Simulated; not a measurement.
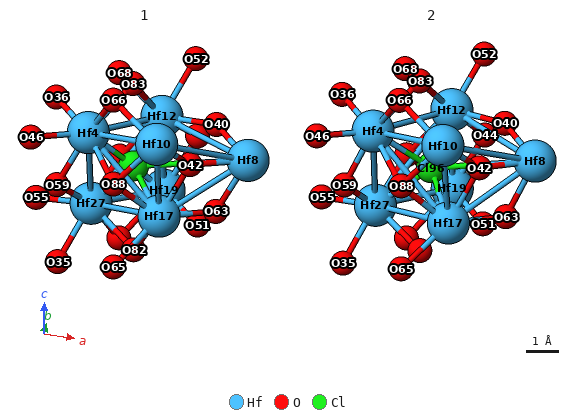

Two geometries of a defect cell of composition Hf$_{32}$O$_{63}$Cl (cell charge −1), drawn at one scale. One is the start of a relaxation, the other its converged end. The picture is a ball-and-stick view of the atoms within 4.2 Å of the atom that moves most (axes of the cell of the calculation (origin shifted)), seen from a free direction.

Theory: DFT, PBEsol, PAW, plane waves. Set-up: plane-wave cutoff 420 eV; k-point mesh 1 × 1 × 1; mesh shifted by (0.25, 0.25, 0.25); collinear spin; atoms relaxed in a fixed cell; force threshold 0.03 eV/Å; at most 80 steps.

### Which geometry has the lower energy?

Structure 2 is the relaxed one. The atom that moves furthest is the Cl atom (0.34 Å roughly along +a). By element the largest moves are Cl 0.34 Å, Hf 0.27 Å, O 0.21 Å. The cell stays as it was. Near-neighbour distances that change, for instance: Cl–Hf 2.162 → 2.494 Å, Hf–Hf 3.507 → 3.832 Å, Cl–Hf 3.813 → 3.507 Å, Cl–Hf 2.196 → 2.500 Å. Among the angles between lasting bonds that change: Hf–Cl–Hf 134.7° → 150.7°, Hf–Cl–Hf 101.5° → 88.4°, Hf–Cl–Hf 104.5° → 97.5°. The energy falls by 4.022 eV per cell of the calculation in 5 geometry steps. The largest force component goes from 5.7 to 0.021 eV/Å. The program noted that the starting moments weren't kept. Cost: 10 s on 1 × NVIDIA GB200 with 8 threads of Arm Neoverse-V2, peak memory 2.2 GiB.

Limits of the set-up: the cell is charged, on a uniform background, and energies carry no finite-size correction.
